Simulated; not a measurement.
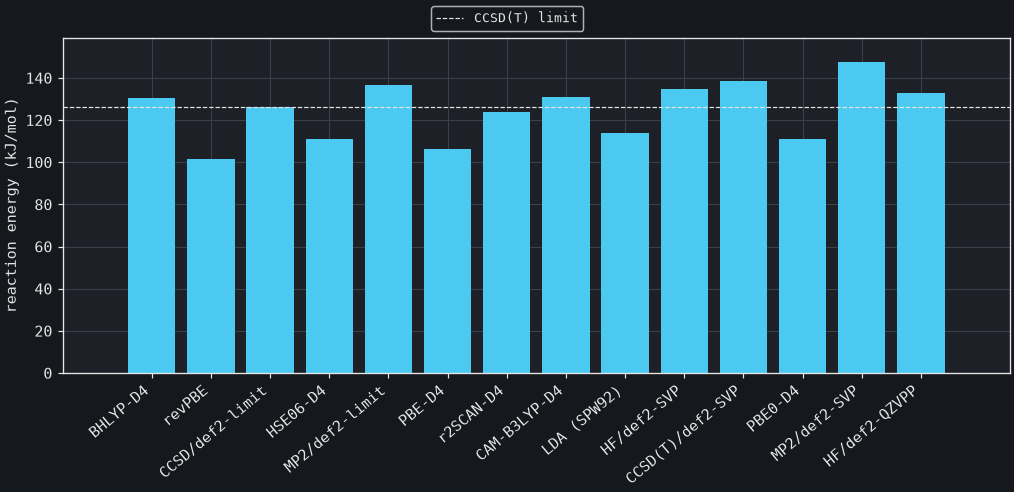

Electronic reaction energy of C₃H₁₀AlN (CC(C)[NH][AlH2]) + SiH₄O₂ (O[SiH2]O) → AlSiH₅O₂ (O[SiH](O)[AlH2]) + C₃H₉N (CC(C)N) (SMILES in brackets) at several levels (functionals in def2-TZVPP unless a basis is named), isolated molecules at PBE0-D4 triple-zeta geometries, minima by their frequencies, no zero-point or thermal terms. The line is frozen-core CCSD(T) at the basis limit (MP2 extrapolated from triple and quadruple zeta, plus CCSD(T) less MP2 in a smaller set). No dispersion term is added to revPBE. The distance of HF/def2-SVP, CCSD(T)/def2-SVP and MP2/def2-SVP to the limit includes basis error.

### Which level comes closest to the line (CCSD(T) limit), and which misses most?

Closest CCSD/def2-limit (126.3 kJ/mol), against 126.1 kJ/mol; farthest revPBE (101.4 kJ/mol).

### Give the values.

```csv
level,kJ/mol,less CCSD(T) limit
BHLYP-D4,130.4,4.3
revPBE,101.4,−24.7
CCSD/def2-limit,126.3,0.2
HSE06-D4,111.0,−15.1
MP2/def2-limit,136.7,10.6
PBE-D4,106.5,−19.6
r2SCAN-D4,123.6,−2.5
CAM-B3LYP-D4,131.0,4.9
LDA (SPW92),113.9,−12.2
HF/def2-SVP,134.6,8.5
CCSD(T)/def2-SVP,138.4,12.3
PBE0-D4,111.3,−14.8
MP2/def2-SVP,147.4,21.3
HF/def2-QZVPP,133.0,6.9
CCSD(T) limit,126.1,0.0
```

Known limits of this run: one conformer of each flexible molecule.
